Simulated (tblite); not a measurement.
# C2H4GaNS (SMILES [GaH2][S]C1C=N1) at IPEA1-xTB

Aim: the energy change on altering one bond length of C2H4GaNS at IPEA1-xTB, from 2 runs. The job is set up through a Python script.

Program for the calculation: tblite 0.8.0.

29 further runs of the same task are left out: 29 set aside as unsound or not needed.

### 1 Starting point

The species is C2H4GaNS (9 atoms), meant as a singlet with charge 0. SMILES: `[GaH2][S]C1C=N1`. Geometry: a GFN2-xTB relaxation, a rough one for these elements and not checked as a minimum. This is one conformer, not always the lowest.

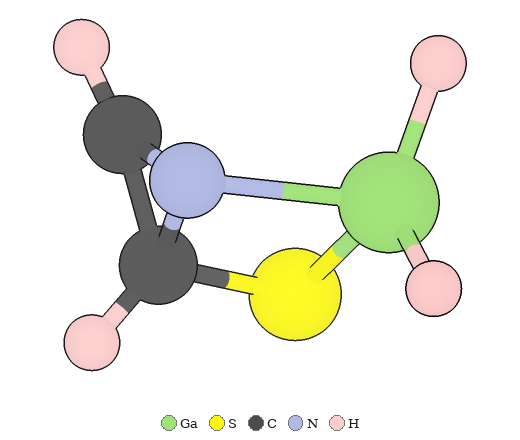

The structure, seen from a chosen angle (gallium green, sulfur yellow, carbon dark grey, nitrogen light blue, hydrogen pink).

### 2 Energy and gradient at IPEA1-xTB

The input, geom.xyz:

```xyz
9

Ga    -0.250360     1.302340    -0.838550
S     -0.644010    -0.864340    -1.472240
C      0.411000    -1.123090    -0.039880
C     -0.138440    -0.784350     1.248710
N      0.601400     0.121250     0.761610
H     -1.409190     2.087620    -0.153320
H      0.973540     2.046560    -1.435280
H      1.239410    -1.811200    -0.149080
H     -0.783360    -0.974790     2.078040
```

The input, xtb_job.py:

```python
# IPEA1-xTB energy and gradient
import json
import numpy as np
from tblite.interface import Calculator
from tblite.interface import symbols_to_numbers

symbols = list(map(str, np.loadtxt("geom.xyz", skiprows=2, usecols=0, dtype=str, ndmin=1)))
numbers = np.array(symbols_to_numbers(symbols))
positions = np.loadtxt("geom.xyz", skiprows=2, usecols=(1, 2, 3), ndmin=2) / 0.529177210903

calc = Calculator("IPEA1-xTB", numbers, positions, charge=0, uhf=0)
calc.set("accuracy", 0.1)
calc.add("spin-polarization", 1.0)
res = calc.singlepoint()

print(f"E(total): {res.get('energy') * 2625.4996:.8f} kJ/mol")
eps = np.atleast_2d(res.get("orbital-energies")) * 27.211386
occ = np.atleast_2d(res.get("orbital-occupations"))
filled = occ.sum(axis=0) if eps.shape[0] == 1 else occ[0]
homo = np.nonzero(filled > 0.5)[0].max()
print("  MO   occupation   energy/eV")
for i in range(max(0, homo - 4), min(eps.shape[1], homo + 5)):
    print(f"{i + 1:4d} {filled[i]:10.4f} {eps[0, i]:12.4f}")
mu = res.get("dipole") * 2.541746
print(f"Dipole moment: {np.linalg.norm(mu):.4f} D, components " + " ".join(f"{c:.4f}" for c in mu))
q = res.get("charges")
g = res.get("gradient")
print("atom     charge      dE/dx        dE/dy        dE/dz   (Eh/bohr)")
for i, s in enumerate(symbols):
    print(f"{s:<2}{i + 1:<3} {q[i]:9.4f} {g[i, 0]:12.7f} {g[i, 1]:12.7f} {g[i, 2]:12.7f}")
print(f"gradient norm {np.linalg.norm(g):.6f} Eh/bohr")
out = {k: np.asarray(res.get(k)).tolist() for k in ("energy", "gradient", "charges", "dipole", "orbital-energies", "orbital-occupations")}
out.update(symbols=symbols, positions=(positions * 0.529177210903).tolist())
json.dump(out, open("results.json", "w"))
```

On the command line:

```bash
$ python xtb_job.py
```

Log:

```text
------------------------------------------------------------
  cycle        total energy    energy error   density error
------------------------------------------------------------
      1     -15.73198221008  -1.5927139E+01   3.4481385E-01
      2     -15.66335712018   6.8625090E-02   2.9178468E-01
      3     -15.91812312216  -2.5476600E-01   1.6862482E-01
      4     -16.02198867344  -1.0386555E-01   4.6130203E-02
      5     -16.03969499682  -1.7706323E-02   1.7687722E-02
      6     -16.04348369169  -3.7886949E-03   1.5932296E-03
      7     -16.04348872656  -5.0348710E-06   9.3600603E-04
      8     -16.04349374409  -5.0175307E-06   2.0875147E-04
      9     -16.04349378775  -4.3662862E-08   5.4212459E-05
     10     -16.04349381532  -2.7564152E-08   1.8444172E-05
     11     -16.04349381854  -3.2222722E-09   2.0728611E-06
     12     -16.04349381856  -1.9593216E-11   4.2110194E-07
------------------------------------------------------------

 total:                                   0.036 sec
E(total): -42122.18660323 kJ/mol
  MO   occupation   energy/eV
   9     1.0000     -14.0981
  10     1.0000     -13.5021
  11     1.0000     -13.0988
  12     1.0000     -12.0395
  13     1.0000     -11.0294
  14     0.0000      -8.5811
  15     0.0000      -6.3546
  16     0.0000      -5.3317
  17     0.0000      -4.2411
Dipole moment: 4.6010 D, components 0.3273 -2.0077 4.1269
atom     charge      dE/dx        dE/dy        dE/dz   (Eh/bohr)
Ga1      0.0960   -0.0043002   -0.0138376   -0.0110791
S 2     -0.2263   -0.0035160   -0.0023396   -0.0028734
C 3      0.0719   -0.0021301    0.0213783   -0.0012483
C 4      0.1239    0.0058523    0.0079545   -0.0013492
N 5     -0.1645    0.0056987   -0.0209518    0.0160248
H 6     -0.0604   -0.0064375    0.0065503    0.0031526
H 7     -0.0564    0.0054769    0.0064987   -0.0017950
H 8      0.0859    0.0024780   -0.0044544   -0.0007976
H 9      0.1300   -0.0031221   -0.0007984   -0.0000349
gradient norm 0.043084 Eh/bohr
```

Run time: 0.47 s. Hardware: 1 thread of Intel Xeon at 2.50GHz (Skylake/Cascade Lake), shared host.

### 3 The distorted shape at the same level

The input, xtb_job.py:

```python
import json
import numpy as np
from tblite.interface import Calculator

symbols = ["Ga", "S", "C", "C", "N", "H", "H", "H", "H"]
numbers = np.array([31, 16, 6, 6, 7, 1, 1, 1, 1])
positions = np.array([
    [0.097274, 1.066766, -1.044110],
    [-0.296376, -1.099914, -1.677800],
    [0.758634, -1.358664, -0.245440],
    [0.209194, -1.019924, 1.043150],
    [0.949034, -0.114324, 0.556050],
    [-1.409190, 2.087620, -0.153320],
    [1.321174, 1.810986, -1.640840],
    [1.587044, -2.046774, -0.354640],
    [-0.435726, -1.210364, 1.872480],
]) / 0.529177210903

calc = Calculator("IPEA1-xTB", numbers, positions, charge=0, uhf=0)
calc.set("verbosity", 0)
calc.set("accuracy", 0.1)
calc.add("spin-polarization", 1.0)
sp = calc.singlepoint()

print(f"E(total): {sp.get('energy') * 627.5095:.8f} kcal/mol")
eps = np.atleast_2d(sp.get("orbital-energies")) * 27.211386
occ = np.atleast_2d(sp.get("orbital-occupations"))
filled = occ.sum(axis=0) if eps.shape[0] == 1 else occ[0]
homo = np.nonzero(filled > 0.5)[0].max()
print(f"HOMO {eps[0, homo]:.4f} eV")
if homo + 1 < eps.shape[1]:
    print(f"LUMO {eps[0, homo + 1]:.4f} eV, gap {eps[0, homo + 1] - eps[0, homo]:.4f} eV")
mu = sp.get("dipole") * 2.541746
print(f"Dipole moment: {np.linalg.norm(mu):.4f} D, components " + " ".join(f"{c:.4f}" for c in mu))
q = sp.get("charges")
g = sp.get("gradient")
print("atom     charge      dE/dx        dE/dy        dE/dz   (Eh/bohr)")
for i, s in enumerate(symbols):
    print(f"{s:<2}{i + 1:<3} {q[i]:9.4f} {g[i, 0]:12.7f} {g[i, 1]:12.7f} {g[i, 2]:12.7f}")
print(f"gradient norm {np.linalg.norm(g):.6f} Eh/bohr")
out = {k: np.asarray(sp.get(k)).tolist() for k in ("energy", "gradient", "charges", "dipole", "orbital-energies", "orbital-occupations")}
out.update(symbols=symbols, positions=(positions * 0.529177210903).tolist())
json.dump(out, open("results.json", "w"))
```

On the command line:

```bash
$ python xtb_job.py
```

Log:

```text
E(total): -10037.30083061 kcal/mol
HOMO -11.1015 eV
LUMO -8.5665 eV, gap 2.5349 eV
Dipole moment: 4.7065 D, components 1.3888 -2.7750 3.5386
atom     charge      dE/dx        dE/dy        dE/dz   (Eh/bohr)
Ga1      0.0959    0.0368600   -0.0358316   -0.0352264
S 2     -0.2072   -0.0028253   -0.0055395   -0.0038553
C 3      0.0708   -0.0025150    0.0204521   -0.0022021
C 4      0.1225    0.0057929    0.0076048   -0.0018242
N 5     -0.1673    0.0067278   -0.0213162    0.0171914
H 6     -0.0895   -0.0534035    0.0361451    0.0303496
H 7     -0.0388    0.0094421    0.0042325   -0.0044027
H 8      0.0870    0.0029241   -0.0048263   -0.0003544
H 9      0.1266   -0.0030030   -0.0009208    0.0003241
gradient norm 0.102490 Eh/bohr
```

Run time: 0.29 s. Hardware: 1 thread of Intel Xeon at 2.50GHz (Skylake/Cascade Lake), shared host.

### 4 What came out

Level: IPEA1-xTB.

| quantity | value |
| --- | --- |
| first shape: total energy | -16.04349 Eh |
| first shape: dipole moment | 4.60 D |
| first shape: HOMO energy | -11.03 eV |
| first shape: LUMO energy | -8.58 eV |
| first shape: HOMO–LUMO gap | 2.45 eV |
| first shape: largest force on an atom | 1.388 eV/Å |
| distorted shape: total energy | -15.99546 Eh |
| distorted shape: dipole moment | 4.71 D |
| distorted shape: HOMO energy | -11.10 eV |
| distorted shape: LUMO energy | -8.57 eV |
| distorted shape: HOMO–LUMO gap | 2.53 eV |
| distorted shape: largest force on an atom | 3.665 eV/Å |
| energy change with the Ga1–H6 bond stretched from 1.559 to 2.026 Å | 1.307 eV |

**Reading.** With the Ga1–H6 bond stretched from 1.559 to 2.026 Å the energy rises by 1.31 eV (126 kJ/mol). The first shape isn't relaxed at this level, so the change isn't measured from a minimum. The largest force (first shape) is 1.39 eV/Å: the shape isn't a stationary point for this species at this level. Mulliken charges (first shape) run from -0.23 on S2 to +0.13 on H9. Mulliken charges (distorted shape) run from -0.21 on S2 to +0.13 on H9.
